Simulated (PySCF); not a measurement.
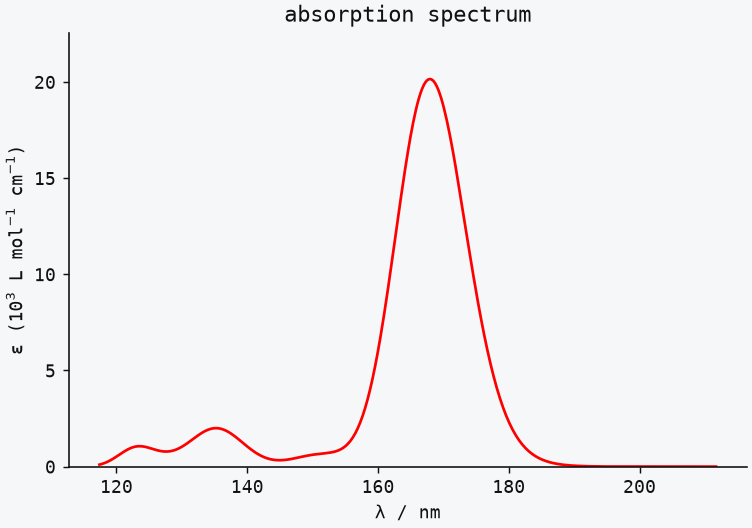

Vertical TDDFT excitations, ωB97X-D/def2-SVPD with PySCF 2.14.0, at a PBE0-D3(BJ)/def2-SVP geometry (no frequency check), gas phase. The lowest 10 singlet states are shown; each is broadened by a Gaussian of 1/e half-width 0.33 eV. States within 0.01 eV of each other are merged, with their strengths summed.

Whose absorption spectrum is this?
A. C₃H₅NOSi, SMILES O=CC1=N[SiH2]C1
B. C₄H₅ClOSi, SMILES O=C=C(Cl)/C=C/[SiH3]
C. C₃H₄F₂, SMILES C/C(F)=C\F
D. C₃H₁₀OSi (trimethylsilanol), SMILES C[Si](C)(C)O

Answer. C. Its lowest singlet lies at 7.06 eV (f = 0.007) and the brightest of those computed is S3 at 7.38 eV (168 nm), f = 0.404, mainly HOMO → LUMO (97 %) (S2 lies within 0.06 eV, too close to order).

Caveats: states above the negative HOMO energy depend on the basis; core orbitals are frozen in the response.

Time and hardware: 4 timed runs behind this (TDDFT wB97X-D/def2-SVPD; inputs of 9 to 15 atoms) took 12 to 71 s of wall time each, on one thread of AMD EPYC 7R43 or Intel Xeon 6975P-C. The hosts were shared with other jobs, which can slow a run.
